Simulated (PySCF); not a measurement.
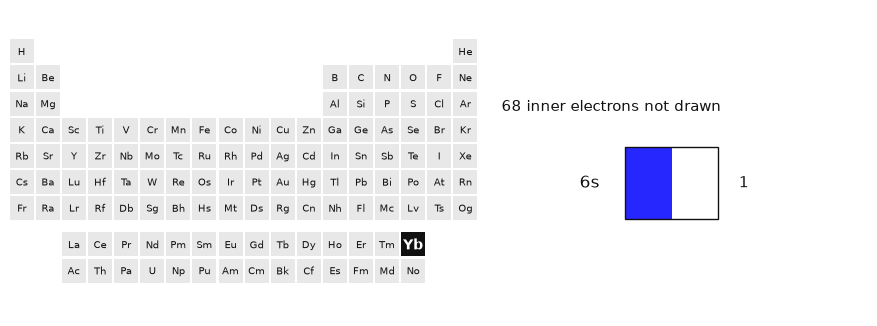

Left, the place of ytterbium in the periodic table; right, the outer shells of the nominal configuration: a box for each of the 2l + 1 orbitals, shaded by the share of the shell that is filled, with the electron count at the right.

# Atomic calculation, with input and output: Yb⁺

System: Yb⁺, configuration 1s2 2s2 2p6 3s2 3p6 3d10 4s2 4p6 4d10 4f14 5s2 5p6 6s1, multiplicity 2.
Method: unrestricted M06, cc-pVTZ-X2C, spin-free X2C-1e, Gaussian nucleus (PySCF).

## Input file
```python
from pyscf import gto, scf, dft, mp, cc
import basis_set_exchange as bse
mol = gto.M(atom="Yb 0 0 0", charge=1, spin=1, symmetry="D2h",
            basis=gto.basis.parse(bse.get_basis("cc-pVTZ-X2C", elements=["Yb"], fmt="nwchem")),
            nucmod="G")
mf = dft.UKS(mol, xc="M06").sfx2c1e()
mf.irrep_nelec = {'Ag': (10, 9), 'B1g': (2, 2), 'B2g': (2, 2), 'B3g': (2, 2), 'Au': (1, 1), 'B1u': (6, 6), 'B2u': (6, 6), 'B3u': (6, 6)}
mf.kernel()
```

The script is an equivalent of what the driver set up; the driver started from orbitals of its own, so the log can be shorter than this script's would be, and it computed the properties (radii, ⟨L²⟩, response) afterwards. It held the occupations shell by shell, which the script's counts by irreducible representation don't always enforce.

Hardware: 1 CPU thread, shared host.

## Output (extracts)
```
damping factor = 0
level_shift factor = 0
DIIS = <class 'pyscf.scf.diis.CDIIS'>
diis_start_cycle = 1
diis_space = 10
diis_damp = 0
SCF conv_tol = 1e-09
SCF conv_tol_grad = None
number electrons alpha = 35  beta = 34
XC functionals = M06
    Y. Zhao and D. G. Truhlar.,  Theor. Chem. Acc. 120, 215 (2008)
    Y. Zhao and D. G. Truhlar.,  Theor. Chem. Acc. 120, 215 (2008)
cycle= 1 E= -14059.569960654  delta_E= 0.00659  |g|= 0.683  |ddm|= 0.496
cycle= 2 E= -14059.3761250577  delta_E= 0.194  |g|= 1.82  |ddm|= 0.425
cycle= 3 E= -14059.6075326522  delta_E= -0.231  |g|= 0.105  |ddm|= 0.263
cycle= 4 E= -14059.6087353923  delta_E= -0.0012  |g|= 0.0131  |ddm|= 0.0299
cycle= 5 E= -14059.6087510045  delta_E= -1.56e-05  |g|= 0.000237  |ddm|= 0.00418
cycle= 6 E= -14059.6087510171  delta_E= -1.26e-08  |g|= 2.74e-05  |ddm|= 0.000599
cycle= 7 E= -14059.6087510173  delta_E= -2.16e-10  |g|= 2.13e-06  |ddm|= 4.62e-05
converged SCF energy = -14059.6087510173  <S^2> = 0.7512522  2S+1 = 2.0012518
```

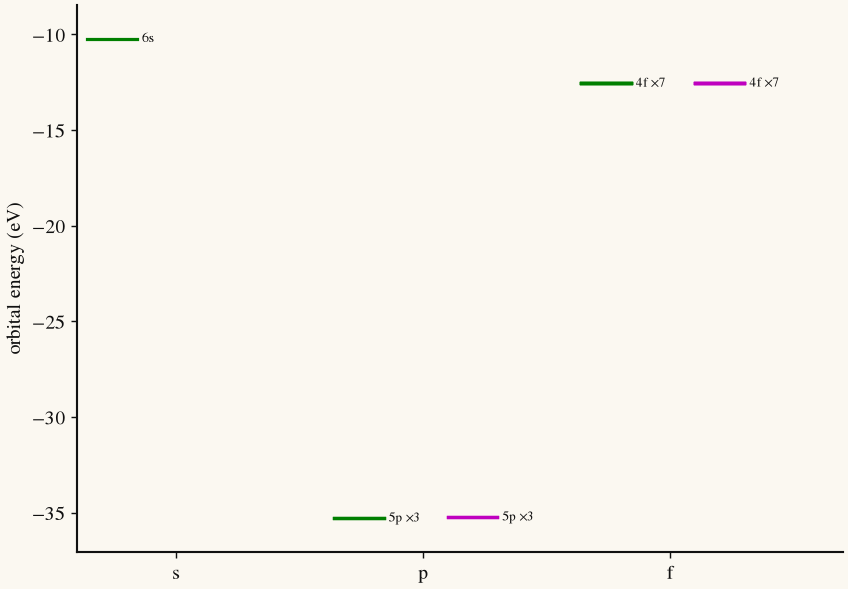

Orbital energies of the mean field, from the top down to −35.3 eV, by angular momentum, α spin at the left of each column and β at the right; ×n counts the orbitals under one label. The highest filled orbital is 6s α at −10.2 eV, the lowest empty one s β at −6.93 eV.

## Key numbers

- outcome: converged
- total energy: −14059.6088 hartree
- ⟨S²⟩: 0.751
- SCF iterations: 7
- CPU time: 11 s (integrals apart)
